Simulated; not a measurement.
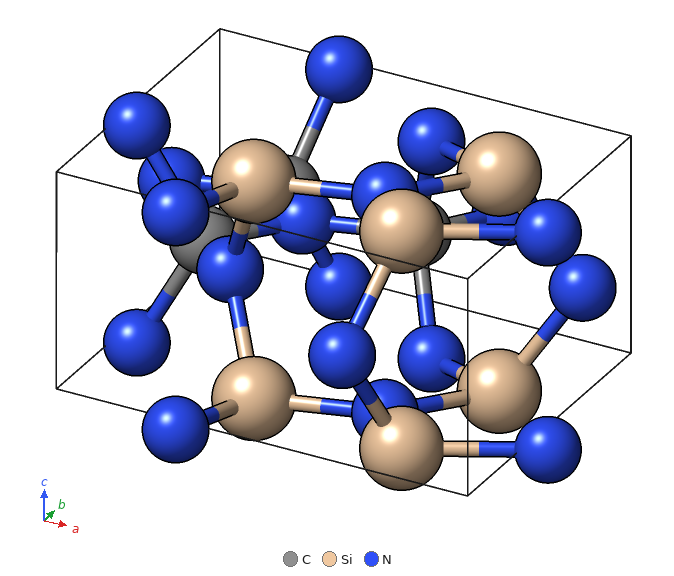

A ball-and-stick rendering, viewed from a general direction. Thin lines show the conventional unit cell, with boundary atoms drawn in all their periodic places.

Si3C3N8, space group P-6 (No. 174), a = 7.04 Å, b = 7.04 Å, c = 2.67 Å, α = 90.00°, β = 90.00°, γ = 120.00°.

The calculation: unnamed code, DFT, r2SCAN, plane waves, PAW, with a kinetic-energy cutoff of 500 eV, 6×6×8 k-points, no spin polarisation.

**What is the electronic character?**

A semiconductor at this level, with a gap of 2.67 eV, indirect; the smallest direct gap is 2.85 eV.

**What is the clamped-ion dielectric constant?**

ε∞ averages 4.7.

Starting structure: a structure type filled with these elements by a generator (whether the compound takes this form wasn't checked). Earlier steps of the study may have refined or changed the cell and positions. A calculation with the program used it as input.

Timing: the run behind this (14 atoms in its input) took 2.6 min on one NVIDIA H100 GPU, with 2 threads of AMD EPYC 7R13 (Zen 3). The host was shared, and the program was a development build.
